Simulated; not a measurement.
# Run report: GaO₃, single-point calculation

The run: single-point calculation of GaO₃ (Fm-3m, 4 atoms in the cell). Method and program: DFT, PBE, plane waves, PAW.

The structure was made by a generator, so it may or may not be a known phase.

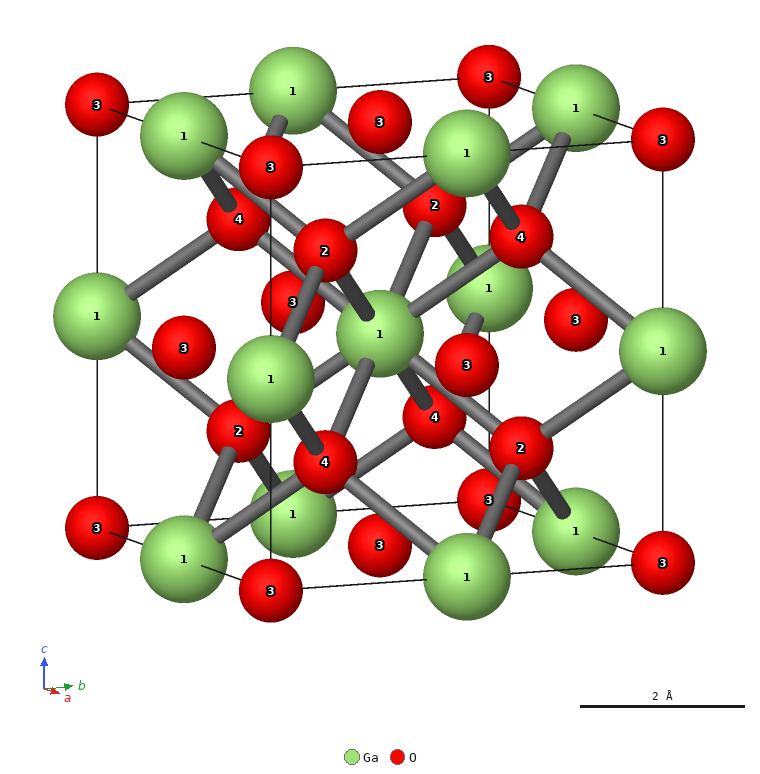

*The structure (ball-and-stick view of the cell 4 times as large as that of the calculation, set on its symmetry axes, seen slightly off an axis; atoms are numbered from 1 in the order of the input). An atom can appear more than once, as a periodic image.*

## Input file
```yaml
crystal:
  lattice:
    - [0.0, 2.6268705315, 2.6268705315]
    - [2.6268705315, 0.0, 2.6268705315]
    - [2.6268705315, 2.6268705315, 0.0]
  atoms:
    - { symbol: Ga, position: [0.5, 0.5, 0.5] }
    - { symbol: O, position: [0.25, 0.25, 0.25], spin: 1.08 }
    - { symbol: O, position: [0.0, 0.0, 0.0], spin: 1.08 }
    - { symbol: O, position: [0.75, 0.75, 0.75], spin: 1.08 }
basis:
  ecutwfc: 420
  ENCUT: 0.3
kpoints:
  mp_grid: { grid: [16, 16, 16] }
hamiltonian:
  xc: pbe
scf:
  occupations: { method: gaussian, width: 0.1 }
  max_iter: 60
output:
  forces: true
  eigenvalues: true
  stress: true
magnetization:
  spin_polarized: true
```

Launched with:
```bash
dft run input.yaml --threads 1 --pin off --max-ram 2560MiB --backend cpu --events-out ev --progress --plain --runs-dir out
```

## Output
```
Error: YAML parse error: error: line 13 column 3: unknown field `ENCUT`, expected one of ecutwfc, ecutrho_ratio, smooth_cutoff_half_width, xc_grid, low_memory, fft_grid_basis, precision, gaussian, splines
  --> <input>:13:3
   |
11 | basis:
12 |   ecutwfc: 420
13 |   ENCUT: 0.3
   |   ^ unknown field `ENCUT`, expected one of ecutwfc, ecutrho_ratio, smooth_cutoff_half_width, xc_grid, low_memory, fft_grid_basis, precision, gaussian, splines
14 | kpoints:
15 |   mp_grid: { grid: [16, 16, 16] }
   |
```

## Outcome

```csv
quantity,value
outcome,refused by the program
space group (tolerance 0.01 Å),Fm-3m (225)
hardware,"1 thread of Intel Xeon @ 2.50GHz (Skylake/Cascade Lake), 189 GiB of memory available, shared host"
```

## Diagnosis

A setting was made wrong on purpose: a keyword of another program (`basis.ENCUT`). The program refused the input: “YAML parse error: error: line 13 column 3: unknown field `ENCUT`, expected one of ecutwfc, ecutrho_ratio, smooth_cutoff_half_width, xc_grid, low_memory, fft_grid_basis, precision, gaussian, splines --> <input>:13:3 | 11 | basis: 12 | ecutwfc: 420 13 | ENCUT: 0.3 | ^ unknown field `ENCUT`, expected one of ecutwfc, …”

Timing: the run behind this (4 atoms in its input) lasted 0.06 s of wall time on one thread of Intel Xeon at 2.5 GHz (Skylake/Cascade Lake). The machine was shared with other jobs. The program was a development build.
